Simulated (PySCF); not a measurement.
## NMR shielding calculation, with input and output: C$_{5}$H$_{3}$O$_{2}$S (charge −1)

The run: NMR shielding calculation of C$_{5}$H$_{3}$O$_{2}$S, charge −1, SMILES O=C([O-])c1cccs1. Method and program: GIAO HCTH407/pcSseg-1 NMR shielding, non-relativistic, gas phase (PySCF 2.14.0).

The geometry comes from this level: GFN2-xTB. It belongs to a series of runs on one base structure; here: HCTH407/pcSseg-1; guess sap. Figures and captions count atoms from 1; the log counts them from 0 in places.

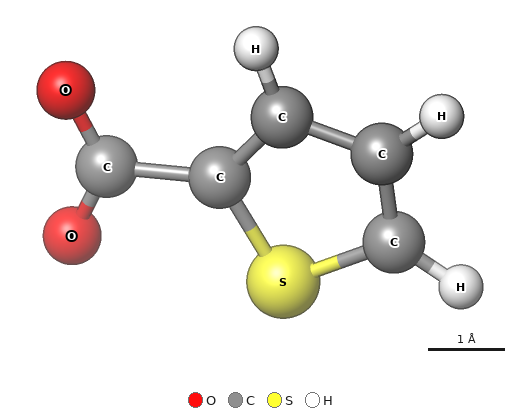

Fig. 1: The structure as given in the input (ball-and-stick view, seen at a tilt). Bond lengths as drawn: C–C 1.36 to 1.54 Å, C–H 1.07 to 1.08 Å, C–O 1.24 Å and C–S 1.73 Å.

## Input file
```
{"job": {"kind": "nmr", "xc": "HCTH407", "basis": "pcSseg-1", "pop": false, "scf": {"guess": "sap"}}, "charge": -1, "multiplicity": 1}
O      2.731714    -0.785249     0.682208
C      2.226411     0.171643     0.083379
O      2.746819     1.160226    -0.447563
C      0.685547     0.127488    -0.020172
C     -0.211469    -0.787790     0.439394
C     -1.553403    -0.462479     0.138069
C     -1.656420     0.703500    -0.551106
S     -0.113462     1.422104    -0.842070
H      0.094527    -1.667090     0.978720
H     -2.400050    -1.069731     0.420955
H     -2.544789     1.190049    -0.907778
```

The first line tells a small driver script what to run in PySCF; the rest is the geometry in Å.

Hardware: 1 CPU thread, shared host.

Launch command:
```bash
OMP_NUM_THREADS=1 python <driver script> task.json out
```

## Output
```
final grid: 106320 points
cycle   1  E = -714.5417318813  dE =  2.271e+01  |g| = 7.463e+00  |ddm| = 7.688e+01
cycle   2  E = -638.7344865998  dE =  7.581e+01  |g| = 1.748e+01  |ddm| = 8.018e+01
cycle   3  E = -718.3997652278  dE = -7.967e+01  |g| = 7.754e+00  |ddm| = 2.465e+01
cycle   4  E = -694.1032076355  dE =  2.430e+01  |g| = 9.453e+00  |ddm| = 3.070e+01
cycle   5  E = -731.5536077873  dE = -3.745e+01  |g| = 4.565e+00  |ddm| = 3.344e+01
cycle   6  E = -738.7023268992  dE = -7.149e+00  |g| = 2.416e+00  |ddm| = 1.399e+01
cycle   7  E = -738.1011421684  dE =  6.012e-01  |g| = 2.936e+00  |ddm| = 4.244e+00
cycle   8  E = -740.7916359775  dE = -2.690e+00  |g| = 8.947e-01  |ddm| = 3.971e+00
cycle   9  E = -740.8207822174  dE = -2.915e-02  |g| = 7.093e-01  |ddm| = 1.212e+00
cycle  10  E = -740.9391651105  dE = -1.184e-01  |g| = 3.148e-01  |ddm| = 9.259e-01
cycle  11  E = -740.9645041291  dE = -2.534e-02  |g| = 1.256e-01  |ddm| = 4.462e-01
cycle  12  E = -740.9662093976  dE = -1.705e-03  |g| = 1.084e-01  |ddm| = 2.280e-01
cycle  13  E = -740.9685259180  dE = -2.317e-03  |g| = 4.959e-02  |ddm| = 1.465e-01
cycle  14  E = -740.9690724645  dE = -5.465e-04  |g| = 1.764e-02  |ddm| = 5.750e-02
cycle  15  E = -740.9691463962  dE = -7.393e-05  |g| = 5.416e-03  |ddm| = 2.136e-02
cycle  16  E = -740.9691536406  dE = -7.244e-06  |g| = 1.312e-03  |ddm| = 7.024e-03
cycle  17  E = -740.9691540686  dE = -4.280e-07  |g| = 3.622e-04  |ddm| = 2.053e-03
cycle  18  E = -740.9691540972  dE = -2.859e-08  |g| = 1.439e-04  |ddm| = 5.428e-04
cycle  19  E = -740.9691540976  dE = -4.441e-10  |g| = 1.364e-04  |ddm| = 2.995e-04
cycle  20  E = -740.9691541020  dE = -4.360e-09  |g| = 3.623e-05  |ddm| = 1.803e-04
cycle  21  E = -740.9691541023  dE = -2.790e-10  |g| = 1.506e-05  |ddm| = 4.503e-05
converged SCF energy = -740.9691541023

GIAO shielding tensors (ppm)
atom      isotropic    diamagn.    paramagn.     s11        s22        s33       span
  0 O       17.371     408.034    -390.663   -157.015    -45.735    254.862    411.877
  1 C       29.382     238.680    -209.298    -61.679     58.462     91.363    153.042
  2 O       -0.847     406.222    -407.069   -161.717    -36.462    195.638    357.355
  3 C       15.416     263.507    -248.091    -37.255      4.704     78.799    116.054
  4 C       65.345     248.771    -183.425     -7.090     54.735    148.391    155.481
  5 C       63.563     252.850    -189.287    -14.188     62.839    142.037    156.224
  6 C       65.109     259.512    -194.403    -16.551     73.305    138.571    155.122
  7 S      282.234    1059.157    -776.923    146.696    270.242    429.763    283.067
  8 H       24.841      33.484      -8.643     22.470     25.542     26.510      4.040
  9 H       25.095      32.184      -7.089     22.367     24.823     28.097      5.730
 10 H       25.485      32.536      -7.051     22.772     25.646     28.036      5.264
```

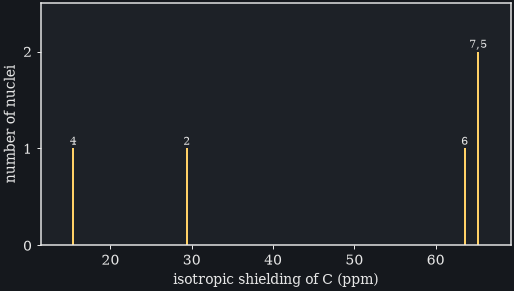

Fig. 2: Isotropic shieldings of the carbon nuclei in this fixed geometry, labelled by atom number; shielding grows to the right, so chemical shift grows to the left. The least shielded is C4 (15.4 ppm), the most shielded C5 (65.3 ppm).

## Summary

| quantity | value |
| --- | --- |
| outcome | converged |
| total energy | −740.969154 hartree |
| HOMO | −0.11 eV |
| LUMO | 2.53 eV |
| isotropic shielding, O | −0.8 to 17.4 ppm |
| isotropic shielding, C | 15.4 to 65.3 ppm |
| isotropic shielding, S | 282.2 ppm |
| isotropic shielding, H | 24.8 to 25.5 ppm |
| wall time | 33 s |
| peak memory | 0.64 GiB |

## Remarks

Settings chosen away from the usual ones: HCTH407/pcSseg-1; guess sap.

Hardware: one thread of Arm Neoverse V1. The machine was shared with other jobs.
